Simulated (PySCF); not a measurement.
NMR shielding calculation, with input and output: C3H4BCl

System: C3H4BCl, SMILES BC#CCCl.
Method: GIAO BP86/cc-pVTZ NMR shielding, non-relativistic, gas phase (PySCF 2.14.0).

The geometry comes from this level: GFN2-xTB. It belongs to a series of runs on one base structure; here: BP86/cc-pVTZ; guess vsap. Figures and captions count atoms from 1; the log counts them from 0 in places.

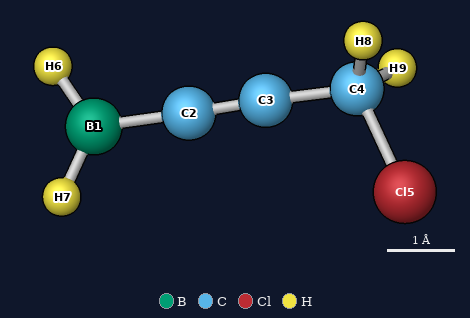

*The input geometry (ball-and-stick view, seen at a tilt; atoms are numbered from 1 in the order of the input).*

### Input
```
{"job": {"kind": "nmr", "xc": "BP86", "basis": "cc-pVTZ", "pop": false, "scf": {"guess": "vsap"}}, "charge": 0, "multiplicity": 1}
B      1.753534     1.308184     0.450509
C      0.656786     0.435089    -0.062339
C     -0.219882    -0.297919    -0.465624
C     -1.283120    -1.120339    -0.964345
Cl    -2.546450    -0.127401    -1.799807
H      2.655222     0.824991     1.016980
H      1.694063     2.462590     0.279768
H     -1.785173    -1.643745    -0.148734
H     -0.911420    -1.835456    -1.700458
```

The first line tells a small driver script what to run in PySCF; the rest is the geometry in Å.

Hardware: 1 CPU thread, shared host.

Launch command:
```bash
OMP_NUM_THREADS=1 python <driver script> task.json out
```

### Log
```
final grid: 78072 points
cycle   1  E = -568.6476359977  dE =  3.140e+01  |g| = 8.111e+00  |ddm| = 3.435e+02
cycle   2  E = -532.2038764540  dE =  3.644e+01  |g| = 1.171e+01  |ddm| = 3.401e+02
cycle   3  E = -581.7254122437  dE = -4.952e+01  |g| = 6.292e+00  |ddm| = 3.966e+01
cycle   4  E = -591.0068805972  dE = -9.281e+00  |g| = 5.472e+00  |ddm| = 2.489e+02
cycle   5  E = -594.3431967442  dE = -3.336e+00  |g| = 3.001e+00  |ddm| = 1.473e+02
cycle   6  E = -581.3203256439  dE =  1.302e+01  |g| = 6.627e+00  |ddm| = 8.524e+01
cycle   7  E = -601.1173153000  dE = -1.980e+01  |g| = 1.399e+00  |ddm| = 7.773e+01
cycle   8  E = -601.7372347401  dE = -6.199e-01  |g| = 4.931e-01  |ddm| = 2.590e+00
cycle   9  E = -601.7345998739  dE =  2.635e-03  |g| = 5.238e-01  |ddm| = 1.464e+00
cycle  10  E = -601.7971736069  dE = -6.257e-02  |g| = 8.911e-02  |ddm| = 7.894e-01
cycle  11  E = -601.7992861415  dE = -2.113e-03  |g| = 2.155e-02  |ddm| = 2.194e-01
cycle  12  E = -601.7993933017  dE = -1.072e-04  |g| = 8.745e-03  |ddm| = 4.674e-02
cycle  13  E = -601.7994124163  dE = -1.911e-05  |g| = 2.795e-03  |ddm| = 2.094e-02
cycle  14  E = -601.7994145968  dE = -2.181e-06  |g| = 4.026e-04  |ddm| = 6.668e-03
cycle  15  E = -601.7994147631  dE = -1.663e-07  |g| = 8.434e-05  |ddm| = 1.091e-03
cycle  16  E = -601.7994147710  dE = -7.900e-09  |g| = 3.520e-05  |ddm| = 2.625e-04
cycle  17  E = -601.7994147714  dE = -3.391e-10  |g| = 8.468e-06  |ddm| = 7.538e-05
converged SCF energy = -601.7994147714

GIAO shielding tensors (ppm)
atom      isotropic    diamagn.    paramagn.     s11        s22        s33       span
  0 B       36.524     199.984    -163.459    -32.194      1.963    139.805    171.999
  1 C       70.362     263.066    -192.704     -8.913     -2.410    222.410    231.323
  2 C       30.241     257.136    -226.895    -17.554      1.377    106.898    124.452
  3 C      144.069     239.474     -95.405    120.832    138.900    172.476     51.644
  4 Cl     759.215    1144.613    -385.398    504.682    680.132   1092.830    588.148
  5 H       24.834      30.358      -5.524     20.150     26.875     27.477      7.328
  6 H       24.810      30.378      -5.568     19.781     27.181     27.468      7.687
  7 H       26.632      27.228      -0.596     20.838     26.073     32.985     12.147
  8 H       26.625      26.973      -0.349     20.822     26.062     32.990     12.168
```

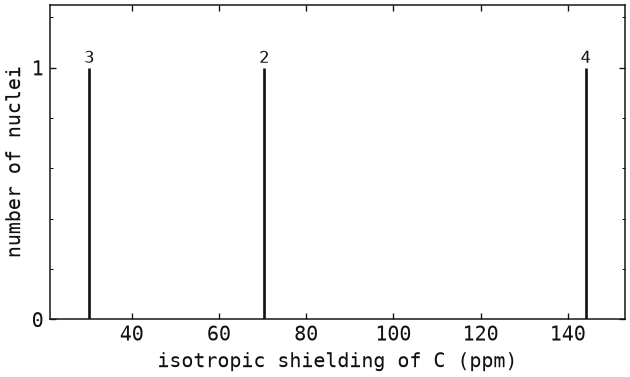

*Isotropic shieldings of the carbon nuclei in this fixed geometry, labelled by atom number; shielding grows to the right, so chemical shift grows to the left.*

The least shielded is C3 (30.2 ppm), the most shielded C4 (144.1 ppm).

### Key numbers

| quantity | value |
| --- | --- |
| outcome | converged |
| total energy | −601.799415 hartree |
| HOMO | −6.88 eV |
| LUMO | −3.37 eV |
| dipole moment | 1.77 D |
| isotropic shielding, B | 36.5 ppm |
| isotropic shielding, C | 30.2 to 144.1 ppm |
| isotropic shielding, Cl | 759.2 ppm |
| isotropic shielding, H | 24.8 to 26.6 ppm |
| wall time | 36 s |
| peak memory | 0.72 GiB |

### Notes

Settings noted for this run: BP86/cc-pVTZ; guess vsap.

Hardware used: one thread of Intel Xeon at 2.7 GHz. The machine was shared with other jobs.
